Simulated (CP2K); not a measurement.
Consider pyridine at its PBE geometry (Å).

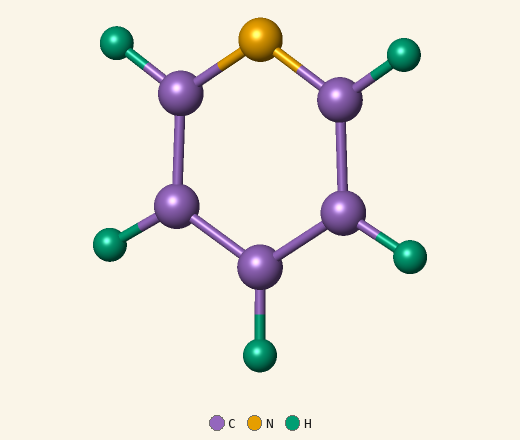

The molecule (carbon purple, nitrogen orange, hydrogen teal).

```xyz
11

C    -0.3936    1.1315    0.0220
C    -1.2804    0.0696   -0.1658
C    -0.7717   -1.2325   -0.1859
N     0.5318   -1.5264   -0.0337
C     1.3719   -0.4916    0.1498
C     0.9627    0.8449    0.1857
H    -0.7529    2.1604    0.0416
H    -2.3485    0.2417   -0.2970
H    -1.4392   -2.0861   -0.3297
H     2.4264   -0.7502    0.2763
H     1.6935    1.6389    0.3367
```

Method: CP2K XAS_TDP, all-electron GAPW, PBEh(45%), aug-cc-pVDZ, TDA, GW2X-corrected core level, no relativity.

**Question.** Predict the bright core excitations at the C K edge.

Leading lines: C1 287.07 eV, C2 287.23 eV and C3 287.49 eV. The leading line of an atom is its first one with 35 % of the strongest within 2.5 eV of its lowest line over the strength cut. Core ionisation energies at this level: C2 292.18, C3 292.85 and C1 292.58 eV.

The first six lines of each atom with a strength over 0.0015:

| atom | energy (eV) | states | strength, one atom | above the computed threshold |
| --- | --- | --- | --- | --- |
| C1 (bonded to 2 C and H) | 287.07 | 1 | 0.0536 |  |
|  | 290.44 | 1 | 0.0112 |  |
|  | 291.74 | 1 | 0.0031 |  |
|  | 292.25 | 1 | 0.0030 |  |
|  | 292.32 | 1 | 0.0023 |  |
|  | 293.24 | 1 | 0.0056 | yes |
| C2 (bonded to 2 C and H), 2 alike | 287.23 | 1 | 0.0495 |  |
|  | 290.11 | 1 | 0.0111 |  |
|  | 291.20 | 1 | 0.0017 |  |
|  | 291.84 | 1 | 0.0043 |  |
|  | 291.90 | 1 | 0.0029 |  |
|  | 292.88 | 1 | 0.0059 | yes |
| C3 (bonded to C, N and H), 2 alike | 287.49 | 1 | 0.0549 |  |
|  | 291.00 | 1 | 0.0104 |  |
|  | 291.89 | 1 | 0.0033 |  |
|  | 292.62 | 1 | 0.0018 |  |
|  | 292.64 | 1 | 0.0027 |  |
|  | 293.75 | 1 | 0.0032 | yes |

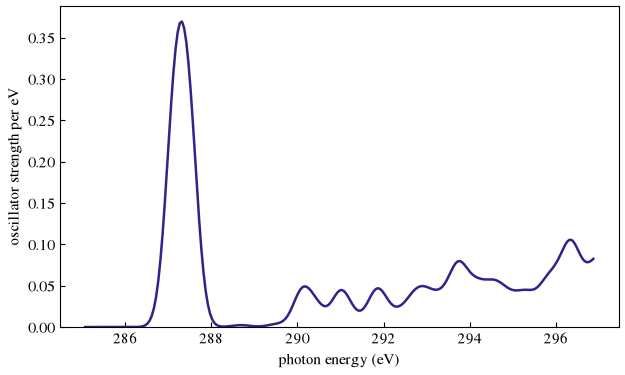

All atoms added, broadened by 0.5 eV.

Lines are vertical, at one geometry, with no vibrational structure. GW2X ionisation energies and lines can be off by 1 to 2 eV either way, and a good line position may hide errors that cancel. These values hold no scalar relativity, about 0.1 eV for C 1s. Rydberg lines, and the discretised continuum above threshold, depend on the basis and the box.

The run (CP2K, core-level spectrum, PBEh(45%), all-electron, C5H5N, 11 atoms, basis aug-cc-pVDZ) took 21 s on 4 threads of Arm Neoverse V1, shared host.

[Banner, clock and machine lines of the logs are left out without a mark of their own.]

[Logs are printed without paths, hosts, clocks, repeated set-up lines and the standing remarks that a program may print on its own settings, such as how far it seeks lower states.]

[Hosts, paths, dates, database ids (printed as entryN), source tags and the programs' standing remarks are cut or masked in the printed files.]
